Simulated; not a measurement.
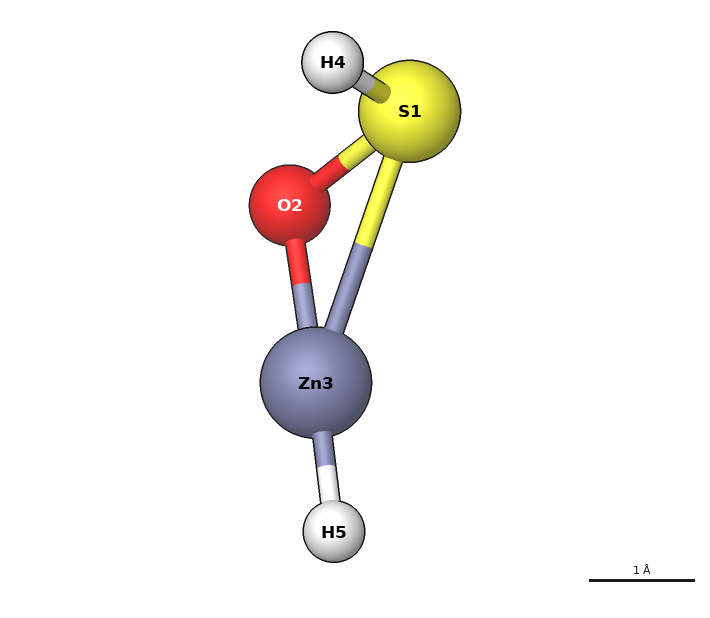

Computed geometry: PBE0-D4/def2-TZVP optimisation. No frequency run is at hand to confirm it as a minimum.

Give the bond lengths.

```csv
bond,length (Å)
S1–O2,1.652
S1–Zn3,2.740
S1–H4,1.352
O2–Zn3,1.818
Zn3–H5,1.512
```

Time and hardware: the PBE0-D4/def2-TZVP relaxation behind this (5 atoms in its input) took 30 s on 2 threads of Arm Neoverse V1. The host was shared, and the program was a development build.
